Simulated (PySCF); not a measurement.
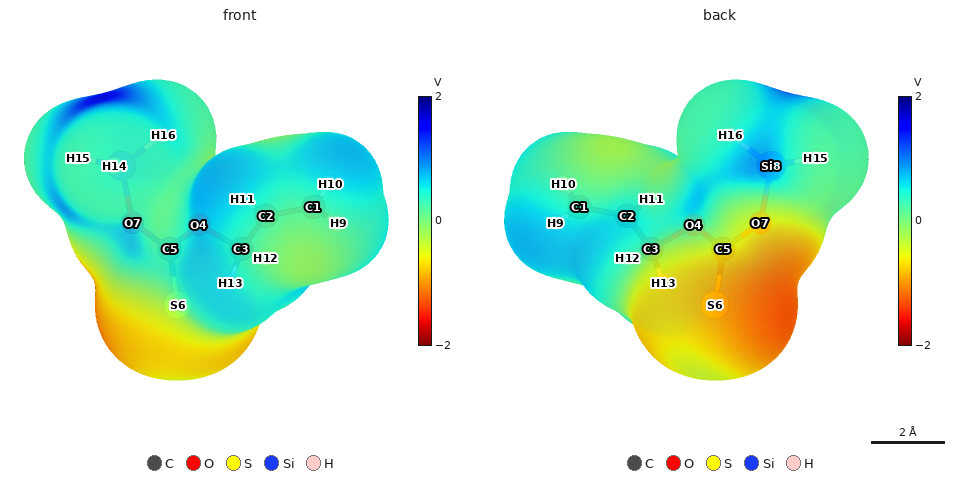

*C4H8O2SSi. The molecular electrostatic potential painted on the density surface at 0.001 e/bohr³, seen from the front and from behind; the colour scale runs from red (negative) to blue (positive).*

Geometry: GFN2-xTB.

Computed with B3LYP/def2-SVPD, SCF density, gas phase (PySCF 2.14.0).

```yaml
atoms:
  - { symbol: C, position_ang: [2.7324, 1.4165, -0.1803] }
  - { symbol: C, position_ang: [1.7786, 0.7346, 0.4235] }
  - { symbol: C, position_ang: [1.1567, -0.5053, -0.1334] }
  - { symbol: O, position_ang: [-0.2594, -0.3892, -0.0073] }
  - { symbol: C, position_ang: [-1.0168, -1.4257, -0.3592] }
  - { symbol: S, position_ang: [-0.4470, -2.8416, -0.9166] }
  - { symbol: O, position_ang: [-2.2911, -1.1919, -0.2067] }
  - { symbol: Si, position_ang: [-2.9334, 0.2210, 0.3938] }
  - { symbol: H, position_ang: [3.1251, 1.1168, -1.1377] }
  - { symbol: H, position_ang: [3.1677, 2.2942, 0.2643] }
  - { symbol: H, position_ang: [1.3853, 1.0429, 1.3817] }
  - { symbol: H, position_ang: [1.4176, -0.6543, -1.1870] }
  - { symbol: H, position_ang: [1.4866, -1.3930, 0.4251] }
  - { symbol: H, position_ang: [-2.4547, 0.3982, 1.7610] }
  - { symbol: H, position_ang: [-4.3347, -0.1451, 0.2843] }
  - { symbol: H, position_ang: [-2.5205, 1.3310, -0.4578] }
```

Which sites attract a positive test charge, and which a negative one?

A positive charge is drawn to the negative regions and a negative charge to the positive ones. The most negative region (about −1.3 V) lies over S6, the most positive (about +1.5 V) over Si8.

Cost: the TDDFT B3LYP/def2-SVPD run behind this (16 atoms in its input) took 51 s (wall time) on one thread of Arm Neoverse V2, with a peak memory of 0.96 GiB. The host was shared, so the time is rough.
